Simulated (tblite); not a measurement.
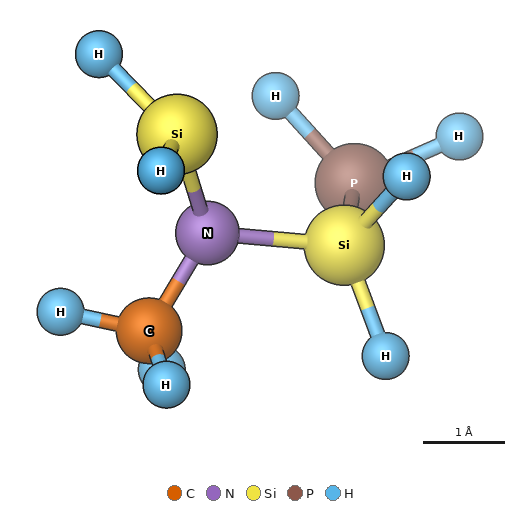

The starting structure (ball-and-stick view, seen at a tilt).

CH₉NPSi₂: geometry relaxation (part 1 of 3)

The run: geometry relaxation of CH₉NPSi₂, multiplicity 2, SMILES CN([SiH2])[SiH2]P. Method and program: GFN2-xTB geometry optimisation, gas phase (tblite 0.8.0).

It belongs to a series of runs on one base structure; here: H removed from Si.

### The input
```
{"job": {"kind": "relax", "xc": "GFN2-xTB", "basis": "xTB"}, "charge": 0, "multiplicity": 2}
C     -1.521700    -0.663700    -0.608900
N     -0.463900     0.171100    -0.168000
Si    -0.810800     1.827300     0.207000
Si     0.747300    -0.618900     0.845000
P      2.522500    -0.858400    -0.457200
H     -2.269800    -0.942100     0.157400
H     -2.076900    -0.139300    -1.438800
H     -1.043800    -1.541600    -1.093700
H     -2.024600     2.073800     0.978600
H     -0.612500     2.776400    -0.883500
H      1.052900     0.291900     1.965400
H      0.309600    -1.916800     1.391600
H      2.503600     0.333400    -1.301200
H      3.687500    -0.793400     0.384000
```

The first line tells a small driver script what to run in tblite; the rest is the geometry in Å.

Hardware: 1 CPU thread, shared host.

Launched with:
```bash
OMP_NUM_THREADS=1 python <driver script> task.json out
```

### Log
```
step      E/eV     max force
  0    -423.94631    1.979
  1    -424.09881    1.250
  2    -424.25995    1.255
  3    -424.37727    1.335
  4    -424.45885    0.661
  5    -424.47839    0.287
  6    -424.48799    0.288
  7    -424.49675    0.267
  8    -424.50595    0.281
  9    -424.51384    0.233
 10    -424.52010    0.190
 11    -424.52779    0.249
 12    -424.54028    0.343
 13    -424.55318    0.341
 14    -424.56045    0.215
 15    -424.56405    0.116
 16    -424.56592    0.108
 17    -424.56744    0.126
 18    -424.56945    0.137
 19    -424.57151    0.114
 20    -424.57372    0.131
 21    -424.57598    0.138
 22    -424.57793    0.117
 23    -424.57946    0.100
 24    -424.58074    0.085
 25    -424.58172    0.067
 26    -424.58243    0.056
 27    -424.58295    0.053
 28    -424.58342    0.059
 29    -424.58395    0.069
 30    -424.58459    0.067
 31    -424.58535    0.085
 32    -424.58623    0.086
 33    -424.58722    0.072
 34    -424.58821    0.088
 35    -424.58903    0.083
 36    -424.58969    0.062
 37    -424.59035    0.056
 38    -424.59111    0.063
 39    -424.59190    0.072
 40    -424.59251    0.056
 41    -424.59292    0.054
 42    -424.59329    0.056
 43    -424.59374    0.060
 44    -424.59429    0.070
 45    -424.59483    0.063
 46    -424.59530    0.059
 47    -424.59574    0.062
 48    -424.59619    0.064
 49    -424.59657    0.050
 50    -424.59679    0.039
 51    -424.59691    0.034
 52    -424.59705    0.042
 53    -424.59723    0.041
 54    -424.59744    0.040
 55    -424.59765    0.049
 56    -424.59783    0.034
 57    -424.59803    0.033
 58    -424.59821    0.037
 59    -424.59840    0.045
 60    -424.59859    0.038
 61    -424.59884    0.042
 62    -424.59925    0.061
 63    -424.59999    0.081
 64    -424.60116    0.093
 65    -424.60256    0.079
 66    -424.60354    0.068
 67    -424.60416    0.079
 68    -424.60437    0.098
 69    -424.60537    0.082
 70    -424.60632    0.085
 71    -424.60815    0.075
 72    -424.60904    0.078
 73    -424.61120    0.200
 74    -424.61254    0.178
 75    -424.61476    0.135
 76    -424.61599    0.064
 77    -424.61673    0.060
 78    -424.61703    0.139
 79    -424.61753    0.071
 80    -424.61796    0.048
 81    -424.61878    0.043
 82    -424.61915    0.043
 83    -424.61963    0.040
 84    -424.61988    0.043
 85    -424.62009    0.040
 86    -424.62032    0.043
 87    -424.62079    0.037
 88    -424.62101    0.032
 89    -424.62115    0.029
 90    -424.62130    0.028
 91    -424.62153    0.030
 92    -424.62171    0.034
 93    -424.62184    0.023
 94    -424.62193    0.021
 95    -424.62200    0.020
 96    -424.62208    0.024
 97    -424.62223    0.033
 98    -424.62247    0.036
 99    -424.62281    0.037
100    -424.62315    0.039
101    -424.62339    0.036
102    -424.62357    0.028
103    -424.62378    0.037
104    -424.62413    0.051
105    -424.62475    0.059
106    -424.62561    0.063
107    -424.62652    0.077
108    -424.62735    0.073
109    -424.62701    0.199
110    -424.62836    0.062
111    -424.62876    0.054
112    -424.62993    0.052
113    -424.63109    0.284
114    -424.63369    0.101
115    -424.63501    0.098
116    -424.63648    0.316
117    -424.63930    0.084
118    -424.64053    0.081
119    -424.64364    0.167
120    -424.64462    0.104
121    -424.64575    0.067
122    -424.64863    0.092
123    -424.65093    0.073
124    -424.65318    0.094
125    -424.65399    0.101
126    -424.65452    0.143
127    -424.65556    0.059
128    -424.65622    0.054
129    -424.65705    0.051
130    -424.65770    0.064
131    -424.65796    0.048
132    -424.65817    0.036
133    -424.65849    0.040
134    -424.65869    0.049
135    -424.65902    0.050
136    -424.65932    0.042
137    -424.65959    0.033
138    -424.65978    0.035
139    -424.65995    0.057
140    -424.66013    0.039
141    -424.66035    0.033
142    -424.66057    0.027
143    -424.66070    0.024
144    -424.66083    0.022
145    -424.66097    0.023
146    -424.66116    0.026
147    -424.66142    0.029
148    -424.66177    0.035
149    -424.66212    0.043
150    -424.66233    0.025
151    -424.66254    0.018
152    -424.66264    0.022
153    -424.66269    0.017
154    -424.66273    0.014
155    -424.66276    0.014
156    -424.66279    0.014
157    -424.66283    0.020
158    -424.66289    0.028
159    -424.66299    0.041
160    -424.66318    0.052
161    -424.66351    0.059
162    -424.66399    0.053
163    -424.66449    0.054
164    -424.66491    0.047
165    -424.66516    0.050
166    -424.66537    0.041
167    -424.66557    0.045
168    -424.66574    0.024
169    -424.66580    0.033
170    -424.66588    0.016
171    -424.66592    0.015
172    -424.66602    0.019
173    -424.66607    0.015
174    -424.66611    0.012
175    -424.66613    0.007
```

### Trajectory as extended XYZ (Å, eV, eV/Å), 34 of the 176 frames kept, from step=0 to step=175
```
14
Properties=species:S:1:pos:R:3:forces:R:3 step=0 energy=-423.94631
C    -1.5217   -0.6637   -0.6089   -0.7210  -0.2520  -1.8260
N    -0.4639    0.1711   -0.1680    0.5740   0.2210   1.1970
Si   -0.8108    1.8273    0.2070    0.1970   0.4980   0.1620
Si    0.7473   -0.6189    0.8450    0.1670   0.7420   0.2690
P     2.5225   -0.8584   -0.4572    0.4610  -0.5240  -1.1030
H    -2.2698   -0.9421    0.1574    0.4680  -0.0670  -0.2500
H    -2.0769   -0.1393   -1.4388    0.2790  -0.3860   0.6980
H    -1.0438   -1.5416   -1.0937   -0.6330   0.0960   0.4840
H    -2.0246    2.0738    0.9786   -0.0550  -0.1170  -0.0890
H    -0.6125    2.7764   -0.8835   -0.0870  -0.2520  -0.1210
H     1.0529    0.2919    1.9654   -0.1420  -0.1470   0.0200
H     0.3096   -1.9168    1.3916    0.0790   0.1310  -0.2390
H     2.5036    0.3334   -1.3012    0.3330  -0.6510   1.2860
H     3.6875   -0.7934    0.3840   -0.9220   0.7090  -0.4880
14
Properties=species:S:1:pos:R:3:forces:R:3 step=5 energy=-424.47839
C    -1.5139   -0.6520   -0.6582   -0.0090   0.0260   0.2050
N    -0.4841    0.1851   -0.0593    0.0400   0.0000   0.0020
Si   -0.7811    1.8707    0.2405   -0.0260  -0.0430   0.0140
Si    0.8007   -0.5799    0.8409    0.0260  -0.0850  -0.1750
P     2.5360   -0.9809   -0.5686   -0.2250  -0.0400   0.1490
H    -2.2186   -0.9552    0.1140   -0.2540  -0.0590   0.1210
H    -2.0796   -0.1317   -1.4330    0.2330   0.0800   0.0160
H    -1.0984   -1.5719   -1.0703    0.1740   0.1670  -0.1050
H    -2.0356    2.0588    0.9639   -0.0380   0.0300  -0.0430
H    -0.6258    2.7433   -0.9188   -0.0490  -0.1360  -0.0930
H     1.0497    0.2938    1.9942    0.1370  -0.0330  -0.0810
H     0.3326   -1.8819    1.3472    0.1050   0.0170  -0.0870
H     2.5590    0.2817   -1.1301   -0.0090   0.0590   0.0360
H     3.5585   -0.6805    0.3154   -0.1070   0.0160   0.0410
14
Properties=species:S:1:pos:R:3:forces:R:3 step=11 energy=-424.52779
C    -1.5174   -0.6451   -0.6259    0.1610   0.1460   0.0330
N    -0.4921    0.1875   -0.0237   -0.0980   0.0240   0.1640
Si   -0.7877    1.8743    0.2477   -0.0460   0.0130   0.0160
Si    0.8041   -0.5834    0.8300    0.0380  -0.1850  -0.0860
P     2.5092   -0.9897   -0.5742   -0.0200  -0.0870   0.0220
H    -2.2591   -0.9659    0.1149    0.0680   0.0130  -0.0890
H    -2.0177   -0.0964   -1.4148   -0.1800   0.1340  -0.1040
H    -1.0591   -1.5211   -1.0752    0.0250  -0.1490   0.0310
H    -2.0545    2.0683    0.9459   -0.0480   0.0380  -0.0120
H    -0.6476    2.6806   -0.9592   -0.0290  -0.0690  -0.0940
H     1.1049    0.2781    1.9624    0.1370   0.1090   0.1250
H     0.3671   -1.8932    1.3155    0.0020  -0.1020   0.0210
H     2.5513    0.2788   -1.0961   -0.0550   0.1980  -0.1410
H     3.4978   -0.6733    0.3307    0.0460  -0.0820   0.1160
14
Properties=species:S:1:pos:R:3:forces:R:3 step=16 energy=-424.56592
C    -1.5003   -0.6125   -0.6180   -0.0200  -0.0220  -0.0120
N    -0.5173    0.1935    0.0754    0.0080  -0.0240   0.0580
Si   -0.8097    1.8913    0.2540   -0.0180  -0.0170   0.0090
Si    0.8130   -0.6125    0.8355   -0.0050   0.0280   0.0880
P     2.5010   -0.9855   -0.5927    0.0050   0.0590  -0.0360
H    -2.2696   -0.9665    0.0767    0.0000   0.0180  -0.0240
H    -1.9902   -0.0342   -1.4033    0.0610  -0.0520   0.0130
H    -1.0209   -1.4867   -1.0611   -0.0510   0.0660  -0.0610
H    -2.0924    2.0943    0.9227   -0.0240   0.0620  -0.0150
H    -0.6826    2.5859   -1.0262   -0.0300  -0.0210  -0.0170
H     1.2007    0.2722    1.9397   -0.0180  -0.0630  -0.0120
H     0.4008   -1.9442    1.2941   -0.0090   0.0170   0.0550
H     2.5219    0.3059   -1.0956    0.0410  -0.0390   0.0440
H     3.4449   -0.7017    0.3767    0.0600  -0.0110  -0.0890
14
Properties=species:S:1:pos:R:3:forces:R:3 step=21 energy=-424.57598
C    -1.4949   -0.6045   -0.6125   -0.0090  -0.0040  -0.0210
N    -0.5303    0.1859    0.1268   -0.0290   0.0070  -0.0590
Si   -0.8251    1.8899    0.2563   -0.0050  -0.0080  -0.0020
Si    0.8163   -0.6226    0.8557    0.0110   0.0020  -0.0760
P     2.4932   -0.9764   -0.6034   -0.0470  -0.0590   0.0200
H    -2.2792   -0.9639    0.0578   -0.0420  -0.0520  -0.0080
H    -1.9632   -0.0224   -1.4034   -0.0230   0.1360  -0.0010
H    -1.0216   -1.4627   -1.0849    0.0870  -0.0740   0.0540
H    -2.1136    2.1313    0.9072    0.0260   0.0100  -0.0230
H    -0.7084    2.5432   -1.0500   -0.0150  -0.0360   0.0260
H     1.2268    0.2547    1.9466    0.0000   0.0370   0.0980
H     0.4068   -1.9534    1.3159   -0.0010  -0.0010   0.0360
H     2.5317    0.3175   -1.0821   -0.0020   0.0700   0.0000
H     3.4606   -0.7172    0.3479    0.0480  -0.0270  -0.0440
14
Properties=species:S:1:pos:R:3:forces:R:3 step=27 energy=-424.58295
C    -1.4954   -0.6033   -0.6186    0.0330   0.0110   0.0330
N    -0.5385    0.1786    0.1424   -0.0140   0.0160   0.0030
Si   -0.8317    1.8839    0.2597    0.0080   0.0070  -0.0210
Si    0.8194   -0.6202    0.8670   -0.0340   0.0160   0.0160
P     2.4800   -0.9704   -0.6103    0.0010  -0.0060  -0.0320
H    -2.2916   -0.9756    0.0344    0.0140   0.0050  -0.0250
H    -1.9510    0.0073   -1.3993    0.0200  -0.0490   0.0070
H    -1.0078   -1.4595   -1.0847   -0.0020   0.0250  -0.0150
H    -2.1212    2.1578    0.8947    0.0190  -0.0250   0.0090
H    -0.7271    2.5122   -1.0597    0.0080  -0.0170   0.0110
H     1.2299    0.2459    1.9717   -0.0190   0.0250   0.0210
H     0.4102   -1.9483    1.3420    0.0160   0.0130  -0.0050
H     2.5365    0.3324   -1.0700   -0.0300   0.0230   0.0030
H     3.4877   -0.7412    0.3084   -0.0200  -0.0430  -0.0060
14
Properties=species:S:1:pos:R:3:forces:R:3 step=32 energy=-424.58623
C    -1.4836   -0.5978   -0.6139   -0.0330  -0.0340  -0.0620
N    -0.5454    0.1816    0.1669   -0.0030  -0.0280   0.0200
Si   -0.8315    1.8876    0.2586    0.0060   0.0020   0.0210
Si    0.8206   -0.6105    0.8796    0.0210  -0.0060   0.0280
P     2.4567   -0.9639   -0.6278   -0.0430   0.0410   0.0070
H    -2.2953   -0.9846    0.0090    0.0310   0.0060   0.0800
H    -1.9322    0.0131   -1.3959    0.0070   0.0280  -0.0520
H    -0.9886   -1.4446   -1.0867    0.0520  -0.0190  -0.0080
H    -2.1198    2.1603    0.8917   -0.0150   0.0030   0.0300
H    -0.7354    2.4788   -1.0745    0.0150   0.0410  -0.0460
H     1.2265    0.2517    1.9912   -0.0100   0.0140  -0.0230
H     0.4250   -1.9417    1.3510   -0.0070  -0.0220   0.0160
H     2.5202    0.3518   -1.0549    0.0120  -0.0120   0.0190
H     3.4820   -0.7821    0.2837   -0.0320  -0.0140  -0.0290
14
Properties=species:S:1:pos:R:3:forces:R:3 step=37 energy=-424.59035
C    -1.4738   -0.6026   -0.6221    0.0430   0.0170   0.0310
N    -0.5514    0.1794    0.1793    0.0080   0.0330  -0.0290
Si   -0.8266    1.8886    0.2558   -0.0400   0.0010  -0.0350
Si    0.8180   -0.5992    0.9000   -0.0280  -0.0240  -0.0280
P     2.4165   -0.9497   -0.6444   -0.0390  -0.0170   0.0010
H    -2.2812   -0.9927    0.0060    0.0180  -0.0190  -0.0480
H    -1.9157    0.0101   -1.4090    0.0040  -0.0190   0.0270
H    -0.9597   -1.4410   -1.0921   -0.0060  -0.0100   0.0190
H    -2.1117    2.1559    0.9038    0.0280   0.0200  -0.0120
H    -0.7314    2.4720   -1.0871   -0.0080   0.0020   0.0540
H     1.2025    0.2708    2.0113    0.0270   0.0180  -0.0190
H     0.4342   -1.9337    1.3700   -0.0100  -0.0330   0.0310
H     2.5084    0.3732   -1.0352    0.0230   0.0290   0.0140
H     3.4712   -0.8315    0.2416   -0.0200   0.0040  -0.0060
14
Properties=species:S:1:pos:R:3:forces:R:3 step=42 energy=-424.59329
C    -1.4545   -0.6017   -0.6232   -0.0120  -0.0220  -0.0120
N    -0.5558    0.1836    0.1973    0.0020  -0.0170  -0.0040
Si   -0.8343    1.8917    0.2497    0.0380   0.0050   0.0410
Si    0.8100   -0.5995    0.9177    0.0020   0.0030   0.0150
P     2.3697   -0.9357   -0.6641    0.0350   0.0040  -0.0290
H    -2.2680   -1.0086   -0.0159   -0.0120  -0.0140   0.0030
H    -1.8914    0.0128   -1.4103   -0.0060  -0.0220  -0.0120
H    -0.9271   -1.4334   -1.0902    0.0190   0.0000  -0.0090
H    -2.1080    2.1692    0.9072   -0.0340   0.0270   0.0060
H    -0.7390    2.4543   -1.0970   -0.0140   0.0340  -0.0140
H     1.2047    0.2858    2.0144    0.0190  -0.0130  -0.0210
H     0.4439   -1.9396    1.3964   -0.0120   0.0390   0.0120
H     2.5041    0.3986   -1.0058   -0.0150   0.0000   0.0110
H     3.4450   -0.8781    0.2017   -0.0120  -0.0250   0.0130
```

Timing: the GFN2-xTB geometry optimisation behind this (14 atoms in its input) took 1.2 s of wall time on one thread of Arm Neoverse V1, with a peak memory of 0.18 GiB. The machine was shared, so the time is rough.
